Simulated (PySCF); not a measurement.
## NMR shielding calculation, with input and output: C6H14OSi

The run: NMR shielding calculation of C6H14OSi. Method and program: GIAO wB97X-D/pcSseg-1 NMR shielding, non-relativistic, IEF-PCM tetrahydrofuran (PySCF 2.14.0).

The geometry comes from this level: GFN2-xTB. Figures and captions count atoms from 1; the log counts them from 0 in places.

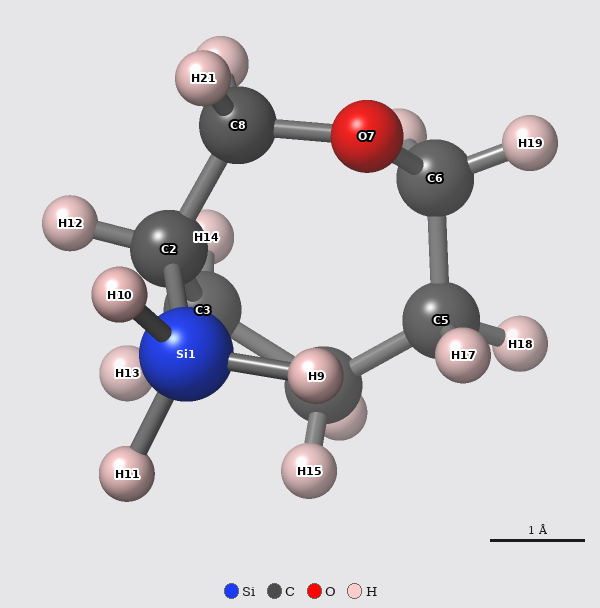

*The structure as given in the input (ball-and-stick view, seen at a tilt; atoms are numbered from 1 in the order of the input).*

Bond lengths as drawn: C–C 1.53 to 1.54 Å, C–H 1.09 to 1.10 Å, C–O 1.40 to 1.41 Å, C–Si 1.91 Å and H–Si 1.46 to 1.47 Å.

**Input**
```
{"job": {"xc": "wB97X-D", "basis": "pcSseg-1", "solvent": "tetrahydrofuran", "kind": "nmr", "pop": false}, "charge": 0, "multiplicity": 1}
Si    -2.091810     0.120995     0.900277
C     -0.971254     0.747263    -0.513351
C     -0.315408    -0.353158    -1.351344
C      0.315094    -1.510902    -0.574797
C      1.291253    -1.136781     0.554426
C      1.850073     0.287548     0.521226
O      0.937297     1.260200     0.977671
C      0.060155     1.754238    -0.001942
H     -1.354690    -0.420026     2.037518
H     -2.905011     1.256554     1.343531
H     -2.969040    -0.917127     0.346591
H     -1.612150     1.317571    -1.198604
H     -1.075299    -0.786743    -2.007824
H      0.439612     0.102069    -2.001718
H     -0.487489    -2.116522    -0.147733
H      0.836180    -2.137644    -1.303556
H      0.800398    -1.253834     1.521268
H      2.137578    -1.826576     0.534652
H      2.692479     0.344624     1.219023
H      2.217677     0.545187    -0.481529
H     -0.450452     2.594106     0.478035
H      0.644396     2.148342    -0.852669
```

The first line tells a small driver script what to run in PySCF; the rest is the geometry in Å.

Run on 1 CPU thread, shared host.

Launched with:
```bash
OMP_NUM_THREADS=1 python <driver script> task.json out
```

**What the program printed**
```
coarse grid: 17912 points
cycle   1  E = -601.4777482648  dE =  1.138e+00  |g| = 5.876e-01  |ddm| = 4.033e+00
cycle   2  E = -601.4796246307  dE = -1.876e-03  |g| = 6.350e-01  |ddm| = 8.587e-01
cycle   3  E = -601.5461025993  dE = -6.648e-02  |g| = 5.376e-02  |ddm| = 4.528e-01
cycle   4  E = -601.5466747537  dE = -5.722e-04  |g| = 2.296e-02  |ddm| = 6.329e-02
cycle   5  E = -601.5467975944  dE = -1.228e-04  |g| = 5.403e-03  |ddm| = 2.618e-02
cycle   6  E = -601.5468054556  dE = -7.861e-06  |g| = 1.064e-03  |ddm| = 8.405e-03
final grid: 165592 points
cycle   7  E = -601.6118344467  dE = -3.125e-04  |g| = 5.227e-03  |ddm| = 5.243e-02
cycle   8  E = -601.6118392541  dE = -4.807e-06  |g| = 3.848e-03  |ddm| = 1.074e-02
cycle   9  E = -601.6118422295  dE = -2.975e-06  |g| = 9.446e-04  |ddm| = 3.337e-03
cycle  10  E = -601.6118424316  dE = -2.020e-07  |g| = 3.757e-04  |ddm| = 1.363e-03
cycle  11  E = -601.6118424571  dE = -2.553e-08  |g| = 8.117e-05  |ddm| = 3.932e-04
cycle  12  E = -601.6118424591  dE = -1.996e-09  |g| = 1.896e-05  |ddm| = 1.517e-04
cycle  13  E = -601.6118424592  dE = -1.630e-10  |g| = 5.048e-06  |ddm| = 5.938e-05
```

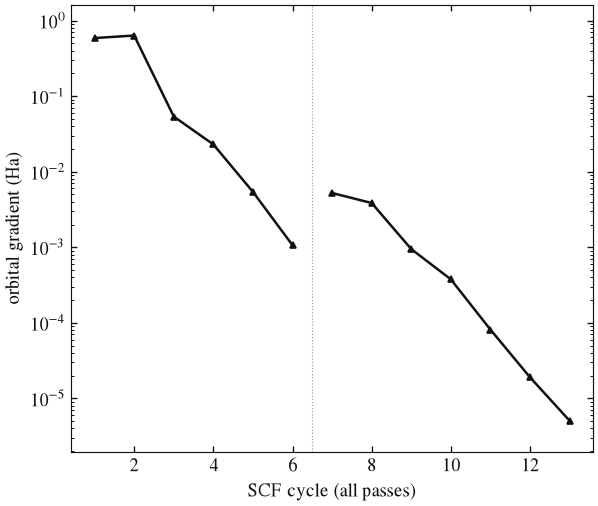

*Convergence of the self-consistent field: orbital gradient against the SCF cycle. The dotted line marks the change from a coarse to the final integration grid.*

The first 6 cycles use a coarse grid, the final grid takes over at cycle 7, and the field converges after 13 cycles in all.

```
converged SCF energy = -601.6118424592

GIAO shielding tensors (ppm)
atom      isotropic    diamagn.    paramagn.     s11        s22        s33       span
  0 Si     419.390     879.923    -460.533    390.364    398.938    468.868     78.504
  1 C      157.102     252.485     -95.382    147.134    159.575    164.598     17.465
  2 C      154.032     247.018     -92.986    144.106    147.317    170.673     26.568
  3 C      160.975     247.789     -86.813    145.564    167.478    169.884     24.320
  4 C      154.953     248.305     -93.352    142.026    153.032    169.802     27.777
  5 C      114.519     243.859    -129.340     81.729     98.358    163.468     81.739
  6 O      280.238     398.815    -118.578    254.414    287.320    298.980     44.566
  7 C      107.612     244.065    -136.453     82.867     99.137    140.833     57.966
  8 H       27.828      30.165      -2.338     23.866     28.131     31.486      7.621
  9 H       28.138      29.520      -1.381     24.642     25.589     34.184      9.542
 10 H       28.037      29.808      -1.771     24.453     26.221     33.437      8.984
 11 H       30.482      31.831      -1.349     26.131     28.021     37.295     11.164
 12 H       29.838      31.215      -1.377     24.778     28.153     36.585     11.807
 13 H       29.800      32.091      -2.291     26.526     27.710     35.164      8.638
 14 H       30.162      31.672      -1.510     26.622     28.374     35.490      8.869
 15 H       29.973      30.328      -0.355     24.293     28.426     37.201     12.909
 16 H       29.736      31.600      -1.864     26.729     28.296     34.181      7.452
 17 H       30.072      29.775       0.297     24.490     28.576     37.151     12.661
 18 H       27.729      28.462      -0.733     21.835     27.279     34.073     12.238
 19 H       28.307      30.402      -2.095     24.504     27.517     32.899      8.395
 20 H       27.668      30.144      -2.476     23.302     27.055     32.646      9.343
 21 H       28.141      30.431      -2.289     22.662     27.975     33.787     11.125
```

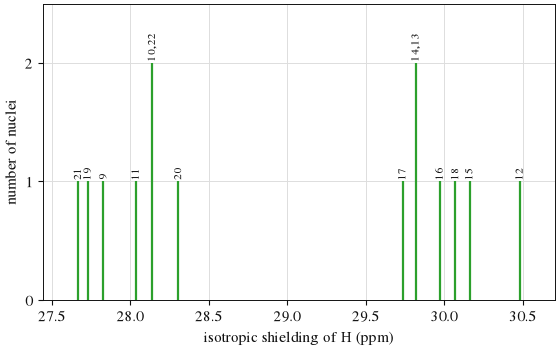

*Isotropic shieldings of the hydrogen nuclei in this fixed geometry, labelled by atom number; shielding grows to the right, so chemical shift grows to the left.*

The least shielded is H21 (27.7 ppm), the most shielded H12 (30.5 ppm).

**Results in brief**

| quantity | value |
| --- | --- |
| outcome | converged |
| total energy | −601.611842 hartree |
| HOMO | −9.12 eV |
| LUMO | 2.84 eV |
| dipole moment | 2.23 D |
| isotropic shielding, Si | 419.4 ppm |
| isotropic shielding, C | 107.6 to 161.0 ppm |
| isotropic shielding, O | 280.2 ppm |
| isotropic shielding, H | 27.7 to 30.5 ppm |
| wall time | 45 s |
| peak memory | 1.3 GiB |

Hardware: one thread of Arm Neoverse V2. The machine was shared with other jobs.
